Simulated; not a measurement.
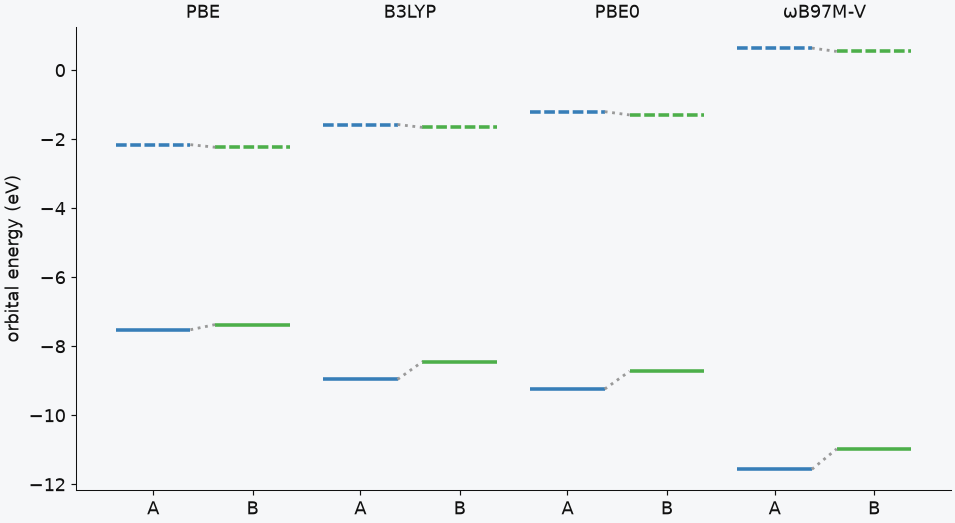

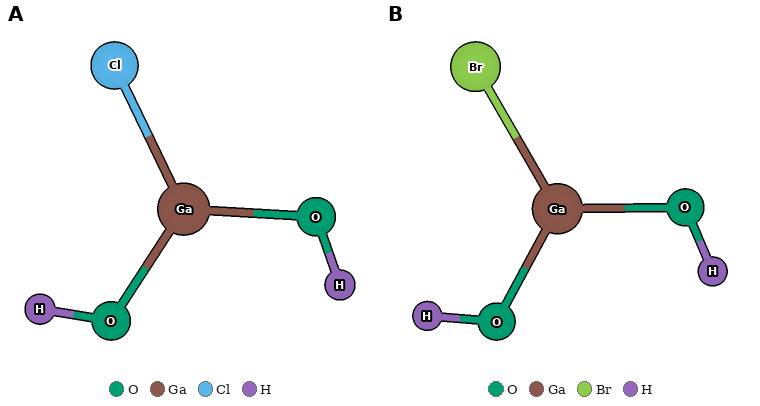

One change: A, GaH₂O₂Cl (SMILES [OH][Ga]([OH])[Cl]), becomes B, GaH₂O₂Br (SMILES [OH][Ga]([OH])[Br]). Cl on Ga is replaced by Br. HOMO (solid) and LUMO (dashed) computed in def2-TZVPP at PBE0-D4/def2-TZVP geometries, both minima by their frequencies, gas phase. Empty levels above zero depend strongly on the basis.

**What does the change do to HOMO and LUMO?**

PBE: the HOMO rises by 0.15 eV, the LUMO falls by 0.08 eV, and the separation goes from 5.36 to 5.14 eV. B3LYP: the HOMO rises by 0.51 eV, the LUMO falls by 0.08 eV, and the separation goes from 7.38 to 6.79 eV. PBE0: the HOMO rises by 0.52 eV, the LUMO falls by 0.09 eV, and the separation goes from 8.04 to 7.43 eV. ωB97M-V: the HOMO rises by 0.59 eV, the LUMO falls by 0.10 eV, and the separation goes from 12.21 to 11.51 eV.

**Do the functionals agree on the effect?**

They agree on the direction for both levels; the HOMO shift lies between 0.15 and 0.59 eV and the LUMO shift between −0.10 and −0.08 eV, while the separations themselves differ by up to 6.8 eV between functionals.
